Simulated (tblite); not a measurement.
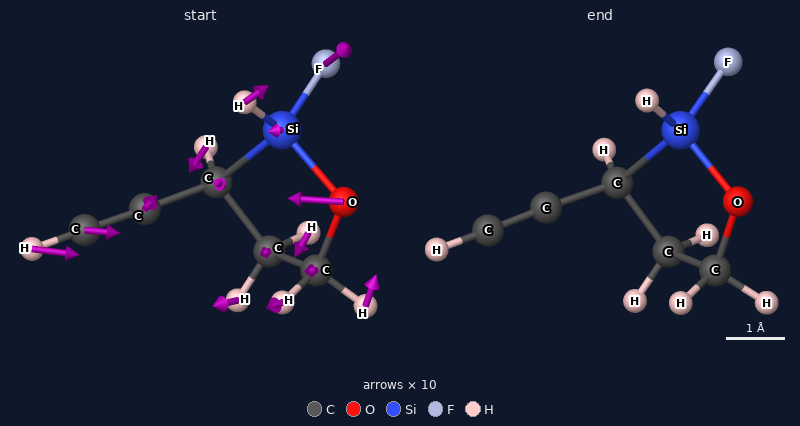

The structure of C5H7FOSi before (left) and after (right) a relaxation, at one scale. The purple arrows give the displacements, 10 times their true length.

Style: ball-and-stick. Shown at a tilt.

These are results of tblite, GFN2-xTB geometry optimisation, gas phase, not measurements. 

### Summarise the run.

Over 32 geometry steps the energy falls by 16.8 kJ/mol. The largest move after the best rigid fit is that of the F atom, 0.12 Å. Largest moves by element: F 0.12 Å, O 0.10 Å, H 0.08 Å, C 0.06 Å, Si 0.03 Å. Among the contacts that change: O–Si 1.682 → 1.622 Å, H–Si 1.489 → 1.442 Å, C–C 1.566 → 1.542 Å, C–O 1.434 → 1.415 Å. Bond angles that change, for instance: F–Si–H 112.2° → 107.2°, C–O–Si 109.7° → 114.4°, C–Si–H 115.4° → 119.4°.

The GFN2-xTB geometry optimisation behind this (15 atoms in its input) took 0.66 s (wall time) on one thread of Intel Xeon at 2.5 GHz, with a peak memory of 0.18 GiB. The host was shared with other jobs, which can slow a run.
